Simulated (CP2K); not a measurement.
# SiH2O2F (SMILES O[Si](O)F): GFN1-xTB

Aim: the vertical electron affinity of SiH2O2F at GFN1-xTB, from 2 runs. 

Program for the calculation: CP2K 2026.2.

3 further runs of the same task are left out: 2 that didn't finish, 1 set aside as unsound or not needed. Runs told in other sessions of the task aren't counted.

### Step 1. The structure to begin with

SiH2O2F: 6 atoms, total charge 0, spin state doublet. SMILES: `O[Si](O)F`. The coordinates come from a PBE0-D4/def2-TZVP relaxation. This is one conformer, not always the lowest.

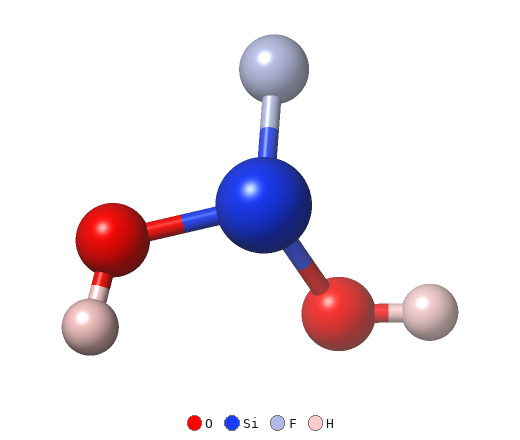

The structure, seen from a chosen angle (oxygen red, silicon blue, fluorine light blue, hydrogen pink).

### Step 2. A single-point energy at GFN1-xTB

File molecule.inp:

```
&GLOBAL
  PROJECT molecule
  RUN_TYPE ENERGY
  PRINT_LEVEL MEDIUM
&END
&FORCE_EVAL
  METHOD Quickstep
  &DFT
    MULTIPLICITY 2
    UKS T
    &QS
      METHOD XTB
      EPS_DEFAULT 1.0E-10
      &XTB
        GFN_TYPE TBLITE
        &TBLITE
          METHOD GFN1
        &END
        CHECK_ATOMIC_CHARGES F
      &END
    &END
    &POISSON
      PERIODIC NONE
      POISSON_SOLVER ANALYTIC
    &END
    # self-consistent field
    &SCF
      SCF_GUESS ATOMIC
      EPS_SCF 1.0E-06
      MAX_SCF 150
      ADDED_MOS 4
      &DIAGONALIZATION
        ALGORITHM STANDARD
      &END
      &MIXING
        METHOD DIRECT_P_MIXING
        ALPHA 0.4
      &END
      &SMEAR ON
        METHOD FERMI_DIRAC
        ELECTRONIC_TEMPERATURE [K] 300
        FIXED_MAGNETIC_MOMENT 1.0
      &END
    &END
    # extra output
    &PRINT
      &MOMENTS
        PERIODIC F
        REFERENCE COM
        MAX_MOMENT 1
      &END
      &MO ON
        ENERGIES T
        OCCUPATION_NUMBERS T
        NDIGITS 6
        &EACH
          QS_SCF 0
        &END
        ADD_LAST NUMERIC
      &END
      &HIRSHFELD OFF
      &END
    &END
  &END
  # atoms, cell and kinds
  &SUBSYS
    # box in angstrom
    &CELL
      ABC 18.1 18.8 18.9
      PERIODIC NONE
    &END
    &COORD
      SCALED T
      O    0.44985359   0.54093351   0.47050794
      Si   0.52003039   0.48743351   0.48002116
      O    0.51800829   0.45621543   0.56096825
      F    0.50768232   0.42572606   0.42341799
      H    0.44077624   0.57427394   0.50793651
      H    0.55922376   0.42824202   0.57658201
    &END
  &END
&END
```

On the command line:

```sh
$ OMP_NUM_THREADS=1 cp2k.psmp molecule.inp > molecule.out
```

Standard output:

```text
CP2K| version string:                                       CP2K version 2026.2
[...]
 GLOBAL| Method name                                                        CP2K
[...]
 GLOBAL| Run type                                                         ENERGY
[...]
                             - Atoms:                                          6
[...]
                             - Spherical basis functions:                     25
[...]
 Number of electrons:                                                         13
[...]
  *** SCF run converged in    18 steps ***
[...]
  Fermi energy:                                                -0.26026990518566
[...]
 TB_DIPOLE| Moment [Debye]          2.08413235       1.31643398       1.81830664
 TB_DIPOLE| Derivative [a.u.]       0.00000000       0.00000000       0.00000000
[...]
 ENERGY| Total FORCE_EVAL ( QS ) energy [hartree]            -17.612185354300014
[...]
```

It took 0.22 s on 1 thread of Arm Neoverse V2, shared host.

### Step 3. The singlet anion, same level

File qs.inp:

```
&GLOBAL
  PROJECT_NAME qs
  RUN_TYPE ENERGY
  PRINT_LEVEL MEDIUM
&END GLOBAL
&FORCE_EVAL
  METHOD Quickstep
  &DFT
    CHARGE -1
    MULTIPLICITY 1
    # Quickstep
    &QS
      METHOD XTB
      EPS_DEFAULT 1.0E-10
      &XTB
        GFN_TYPE TBLITE
        &TBLITE
          METHOD GFN1
        &END TBLITE
        CHECK_ATOMIC_CHARGES F
      &END XTB
    &END QS
    # cluster boundary conditions
    &POISSON
      PERIODIC NONE
      POISSON_SOLVER ANALYTIC
    &END POISSON
    &SCF
      SCF_GUESS ATOMIC
      EPS_SCF 1.0E-06
      MAX_SCF 150
      ADDED_MOS 4
      &DIAGONALIZATION
        ALGORITHM STANDARD
      &END DIAGONALIZATION
      &MIXING
        METHOD DIRECT_P_MIXING
        ALPHA 0.4
      &END MIXING
      &SMEAR ON
        METHOD FERMI_DIRAC
        ELECTRONIC_TEMPERATURE [K] 300
      &END SMEAR
    &END SCF
    # extra output
    &PRINT
      &MOMENTS
        PERIODIC F
        REFERENCE COM
        MAX_MOMENT 1
      &END MOMENTS
      &MO ON
        ENERGIES T
        OCCUPATION_NUMBERS T
        NDIGITS 6
        &EACH
          QS_SCF 0
        &END EACH
        ADD_LAST NUMERIC
      &END MO
      &HIRSHFELD OFF
      &END HIRSHFELD
    &END PRINT
  &END DFT
  &SUBSYS
    &CELL
      ABC [angstrom] 18.1 18.8 18.9
      PERIODIC NONE
    &END CELL
    &COORD
      SCALED T
      O    0.44985359   0.54093351   0.47050794
      Si   0.52003039   0.48743351   0.48002116
      O    0.51800829   0.45621543   0.56096825
      F    0.50768232   0.42572606   0.42341799
      H    0.44077624   0.57427394   0.50793651
      H    0.55922376   0.42824202   0.57658201
    &END COORD
  &END SUBSYS
&END FORCE_EVAL
```

On the command line:

```sh
$ OMP_NUM_THREADS=1 cp2k.psmp -i qs.inp -o qs.out
```

Standard output:

```text
CP2K| version string:                                       CP2K version 2026.2
[...]
 GLOBAL| Method name                                                        CP2K
[...]
 GLOBAL| Run type                                                         ENERGY
[...]
                             - Atoms:                                          6
[...]
                             - Spherical basis functions:                     25
[...]
 Number of electrons:                                                         26
[...]
  *** SCF run converged in    12 steps ***
[...]
  Fermi energy:                                                 0.06431800005759
[...]
 TB_DIPOLE| Moment [Debye]          1.39550037       0.69568548       0.91558305
 TB_DIPOLE| Derivative [a.u.]       0.00000000       0.00000000       0.00000000
[...]
 ENERGY| Total FORCE_EVAL ( QS ) energy [hartree]            -17.799790195406306
[...]
```

Wall time 0.2 s (1 thread of Arm Neoverse V2, shared host).

### Step 4. Results

Level: GFN1-xTB.

```
                                                  quantity         value
                             doublet SiH2O2F: total energy  -17.61219 Eh
doublet SiH2O2F: dipole moment (from atomic charges alone)        3.06 D
       doublet SiH2O2F: HOMO energy (highest over α and β)      -9.30 eV
        doublet SiH2O2F: LUMO energy (lowest over α and β)      -8.73 eV
                        doublet SiH2O2F: dispersion energy  -3.34 kJ/mol
                               singlet anion: total energy  -17.79979 Eh
                                singlet anion: HOMO energy      -1.74 eV
                                singlet anion: LUMO energy       2.65 eV
                              singlet anion: HOMO–LUMO gap       4.38 eV
                          singlet anion: dispersion energy  -3.34 kJ/mol
         vertical electron affinity (to the singlet anion)      5.105 eV
```

**Reading.** At fixed nuclei the extra electron is bound by 5.10 eV (493 kJ/mol). A minimal valence basis can't be trusted even for the sign of an electron affinity. xTB total energies overstate such differences by several eV unless an empirical shift is taken off; none is applied here. The dipole (doublet SiH2O2F) comes from point charges on the atoms alone, without atomic dipoles, so it is partial.
